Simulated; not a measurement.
**BClF$_{2}$···CH$_{6}$Si: density, localisation and related maps**

```xyz
12

B    -2.3801   -0.1830   -0.6676
C     1.0697   -0.3082   -0.5857
F    -2.3101   -0.7403   -1.8520
F    -2.2583    1.1179   -0.5700
Si    1.3076    0.5071    1.0835
Cl   -2.6394   -1.1573    0.7500
H     2.1442    1.7296    0.9492
H    -0.0018    0.8964    1.6711
H     1.9849   -0.4251    2.0243
H     0.5731    0.3673   -1.2863
H     0.4761   -1.2214   -0.4975
H     2.0338   -0.5831   -1.0190
```

The product side of a reaction path; geometry: PBE0-D4/def2-TZVP.

All numbers below come from RKS PBE0-D4/def2-TZVPP.

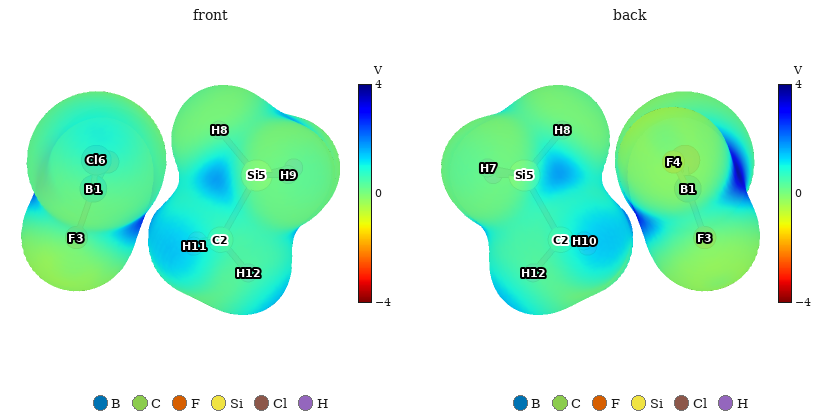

Figure 1. The molecular electrostatic potential painted on the density surface at 0.004 e/bohr³, seen from the front and from behind; the colour scale runs from red (negative) to blue (positive).

Describe the electrostatic potential map.

The most negative region (about −0.4 V) lies over F3 and F4, the most positive (about +3.2 V) over B1. Cl6 shows a σ-hole: about +1.0 V at the tip opposite its bond, against about +0.1 V on its flanks.

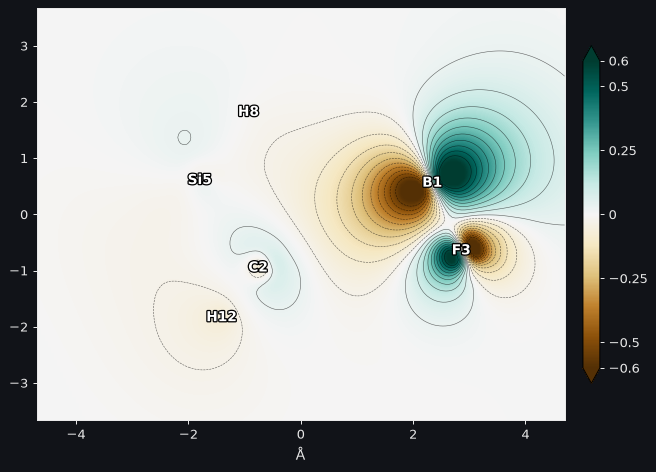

Figure 2. The LUMO on the plane of atoms Si5, C2 and H12 (values in Å⁻³ᐟ²; the overall sign is arbitrary).

What is the character of this orbital?

Its weight (Hirshfeld) is mainly on B1 (about 50 %), Cl6 (about 20 %), F3 (about 10 %) and F4 (about 10 %). Its energy is −0.22 eV.

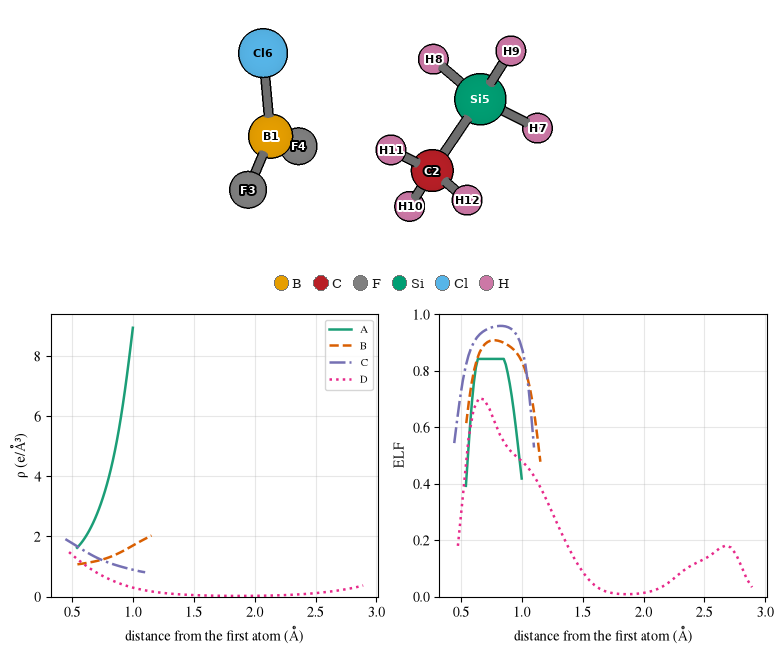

Figure 3. Total electron density and ELF along straight lines between neighbouring atoms. The curves leave out the atomic cores. The structure is drawn too.

Which curve belongs to which contact (B–Cl, B–F, C–B and C–Si)? The first atom named is at distance zero.

Curve A: B–F (1.31 Å): ρ is about 2.3 e/Å³ halfway; the ELF peaks at about 0.85 between the atoms (a shared but strongly polarised pair). Curve B: B–Cl (1.74 Å): ρ at the midpoint is about 1.4 e/Å³; the ELF peaks at about 0.90 between the atoms; a polar covalent bond. Curve C: C–Si (1.87 Å): ρ at the midpoint is about 0.96 e/Å³; the ELF peaks at about 0.95 between the atoms; a shared electron pair. Curve D: C2···B1 (3.45 Å): the density falls to about 0.02 e/Å³ on the way; the ELF dips to about 0 between them (a non-bonded, intermolecular contact).

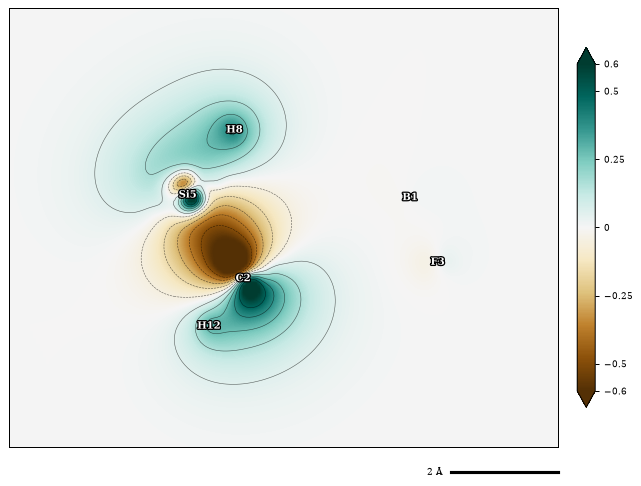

Figure 4. One frontier orbital on the plane of atoms Si5, C2 and H12 (values in Å⁻³ᐟ²; the overall sign is arbitrary).

Which orbital is it: HOMO or LUMO?

The HOMO, at −9.34 eV. By Hirshfeld shares it lies mainly on C2 (about 40 %), Si5 (about 30 %) and H8 (about 10 %).

The PBE0-D4/def2-TZVPP run behind this (12 atoms in its input) took 2.4 s (wall time) on 8 threads of Arm Neoverse V2. Launch command: `dft run in.yaml --threads 8 --pin off --events-out ev --progress --plain --max-ram 19148MiB`. The host was shared with other jobs. The program was a development build.
